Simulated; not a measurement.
## A correction line for wB97M-V/def2-TZVPP: atomisation enthalpy at 298 K

The atomisation enthalpy at 298 K in kJ/mol of 8 molecular compounds of Si: x at wB97M-V/def2-TZVPP, y from tabulated heats of molecules and atoms (CRC Handbook of Chemistry and Physics, NIST-JANAF tables). Shapes, held fixed at every level: PBE0-D4/def2-TZVP. Computed values hold a harmonic thermal term (PBE0-D4/def2-TZVP) and the atoms' spin-orbit lowering. Programs: an electronic-structure code.

| molecule | x (kJ/mol) | y (kJ/mol) |
| --- | --- | --- |
| SiHBr3 (SMILES Br[SiH](Br)Br) | 1298 | 1205 |
| SiH2Cl2 (dichlorosilane (DCS)) | 1454 | ? |
| SiCl4 (silicon tetrachloride) | 1614 | 1598 |
| SiH2F2 (SMILES F[SiH2]F) | 1809 | 1836 |
| SiH3(SiH3) (disilane) | 2144 | 2128 |
| SiF4 (silicon tetrafluoride) | 2350 | 2382 |
| Si(CH3)F3 (methyltrifluorosilane) | 3325 | 3292 |
| Si(CH3)3Cl (chlorotrimethylsilane) | 5049 | 5037 |

Task: Fit y = c + s·x to the known rows and predict y for SiH2Cl2.

Result: 
1. Means of the 7 rows: x = 2512.71, y = 2496.9.
2. Σ(Δx)² = 10033411, Σ(Δx·Δy) = 10085211, so the slope is 10085211/10033411 = 1.0052.
3. Intercept: 2496.9 − (1.0052) × 2512.71 = -28.9. The largest residual of the fit is 71.
4. SiH2Cl2: -28.9 + 1.0052 × 1454 = 1433 kJ/mol.

The tabulated heats give 1449 kJ/mol, so the prediction is off by -16 kJ/mol, within the largest residual. Uncorrected, wB97M-V/def2-TZVPP misses it by +5 kJ/mol, and the other rows by 33 on average. The line makes this one worse. Left out in turn, the other rows are missed by 42 kJ/mol on average, worse than no correction. The heats of SiH2Cl2, Si(CH3)3Cl come from older tables and can be uncertain by 10 kJ/mol or more. The molecules' own spin-orbit binding is left out, so errors for heavy halides read too negative. The tabulated values of SiHBr3, SiH2F2, SiH3(SiH3), Si(CH3)F3 are in doubt (older tables, estimates, or at odds with other calculations) and kept here. Relativity is left out for Br.

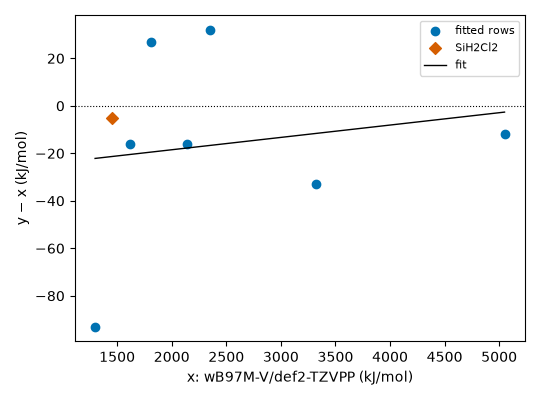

The correction y − x against x, with the fitted line and the withheld molecule.

Wall times with 5 to 14 atoms in the input: wB97M-V/def2-TZVPP single point (8 runs), 2 to 17 s each; PBE0-D4/def2-TZVP vibrational analysis (8 runs), 4.1 s to 4.7 min each. They ran on 2 to 4 threads of various Arm Neoverse and Intel Xeon processors (where recorded). Launch command of the longest: `dft run in.yaml --threads 4 --pin off --events-out ev --progress --plain --max-ram 10444MiB`. Each time covers all that its run computed. Some hosts were shared, and the program was a development build.
